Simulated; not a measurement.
## Electronic structure of CH4F2O2SW (SMILES C[O][W]([OH])([F])([F])=[S]) in real space

```xyz
11

C     0.8936   -1.4318   -0.7683
O    -0.0508   -0.7256   -0.0072
W    -0.4520    1.0673    0.2861
O    -1.7713    0.5269    1.5060
F     0.0061    1.2727   -1.5263
F    -1.5215    2.5605   -0.0275
S     1.2292    1.7495    1.3669
H     0.9797   -0.9805   -1.7608
H     1.8670   -1.3922   -0.2694
H     0.5687   -2.4692   -0.8633
H    -1.6836   -0.2347    2.0845
```

Geometry: PBE0-D4/def2-TZVP; core potentials replace the inner electrons of W.

Computed with RKS PBE0-D4/def2-TZVPP.

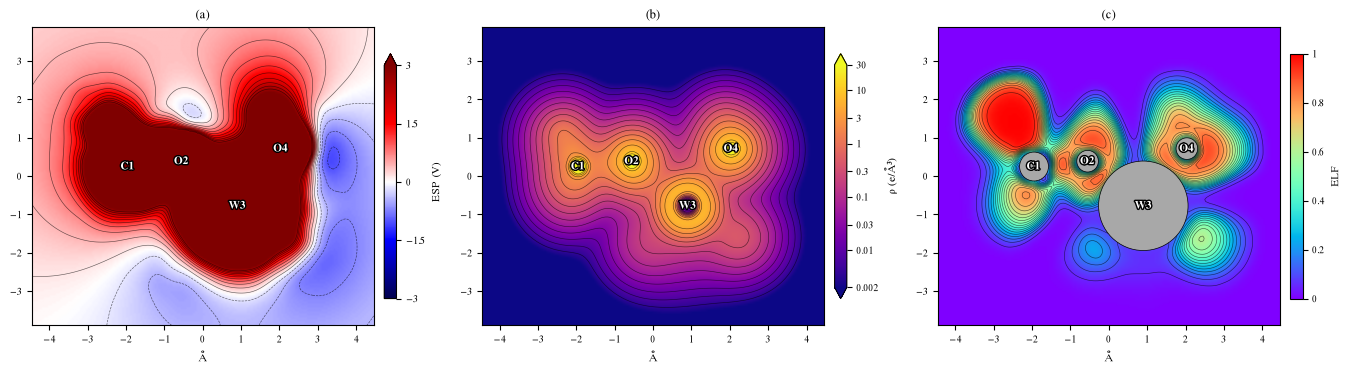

Figure 1. (a) electrostatic potential; (b) electron density; (c) ELF on the plane of atoms C1, O2 and W3. Grey discs cover the atomic cores in the ELF map.

### Describe what can be read from this map.

- Atoms in the plane: C, O and W.
- C–O (1.40 Å): the density is about 2 e/Å³ at the midpoint, with its minimum of 1.7 e/Å³ about 0.5 Å from C; the ELF peaks at about 0.90 between the atoms, as expected for a polar covalent bond.
- W–O (1.86 Å): ρ at the midpoint is about 1.2 e/Å³; the ELF peaks at about 0.85 in the valence shell of O, 0.5 Å from its nucleus, and drops to about 0.25 between the two atoms.
- In this plane, outside the dense part of the molecule, the potential is most negative (−1.1 V) near O4.

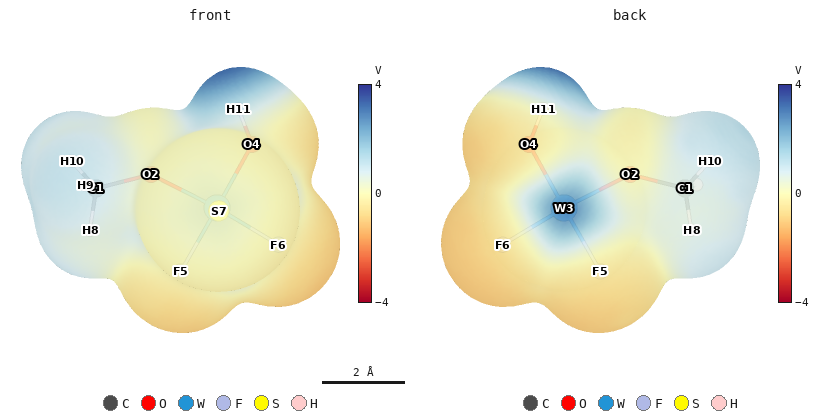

Figure 2. The molecular electrostatic potential painted on the density surface at 0.002 e/bohr³, seen from the front and from behind; the colour scale runs from red (negative) to blue (positive).

### Which sites attract a positive test charge, and which a negative one?

A positive charge is drawn to the negative regions and a negative charge to the positive ones. The most negative region (about −1.1 V) lies over F5 and F6, the most positive (about +3.1 V) over H11.

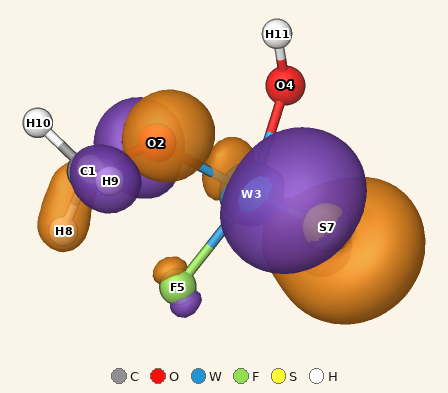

Figure 3. The HOMO at ±0.1 Å⁻³ᐟ² (orange and purple are the two phases), seen at a tilt.

### Where does this orbital lie, and at what energy?

By Hirshfeld shares it lies mainly on S7 (about 60 %), O2 (about 20 %) and W3 (about 15 %). Its energy is −8.23 eV.

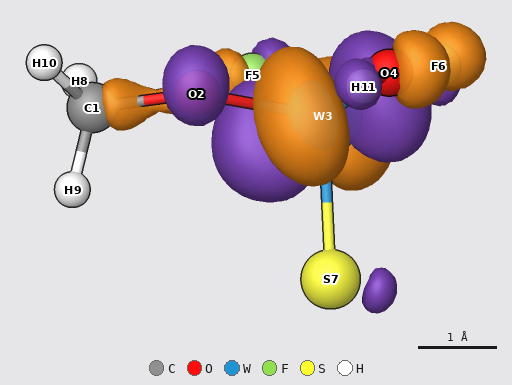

Figure 4. One frontier orbital at ±0.15 Å⁻³ᐟ² (orange and purple are the two phases), seen from one side.

### Which orbital is it: HOMO or LUMO?

The LUMO, at −3.01 eV. Its weight (Hirshfeld) is mainly on W3 (about 65 %), F6 (about 5 %), S7 (about 5 %), O2 (about 5 %) and O4 (about 5 %).

The PBE0-D4/def2-TZVPP single point behind this (11 atoms in its input) took 7 s of wall time on 4 threads of Arm Neoverse V1. The command was `dft run in.yaml --threads 4 --pin off --events-out ev --progress --plain --max-ram 11315MiB`. The host was shared, so the time is rough. The program was a development build.
